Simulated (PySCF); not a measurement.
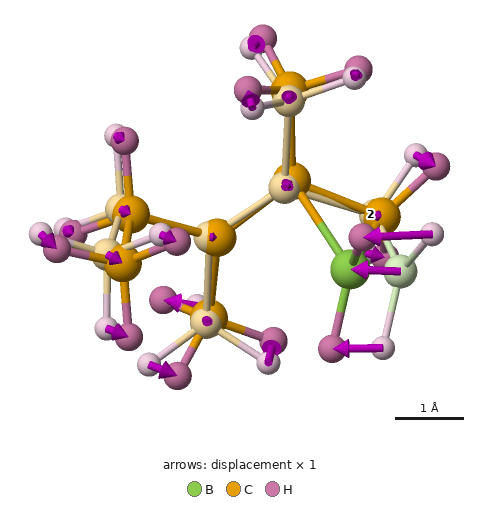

This is a relaxation of C7H15B. The starting structure is drawn faded, the final one solid; purple arrows show the displacements, at their true length. The two geometries are superimposed by the best rigid fit.

A ball-and-stick model, seen at a tilt.

The start comes from GFN2-xTB. Its atoms were then displaced at random by about 0.01 Å.

Method: PBE0-D3(BJ)/def2-SVP geometry optimisation, gas phase (PySCF). 

### Which element moves most?

Hydrogen: up to 1.06 Å, against 0.75 Å for boron.

### Describe the change and its energy.

An H atom moves most after the best rigid fit: 1.06 Å. Largest moves by element: H 1.06 Å, B 0.75 Å, C 0.28 Å. Near-neighbour distances that change, for instance: B–C 2.972 → 2.229 Å, B–C 2.205 → 1.815 Å, C–C 1.531 → 1.482 Å, C–C 1.334 → 1.382 Å. Bond angles that change, for instance: B–C–C 91.1° → 71.9°, C–C–H 111.7° → 117.6°, C–B–H 122.9° → 118.1°. Among other motions, torsion angles change about C–C by about 25°. The energy falls by 0.314 eV in 13 geometry steps.

Time and hardware: the PBE0-D3(BJ)/def2-SVP geometry optimisation behind this (23 atoms in its input) needed 5.8 min on one thread of Intel Xeon at 2.7 GHz, with a peak memory of 0.9 GiB. The host was shared with other jobs.
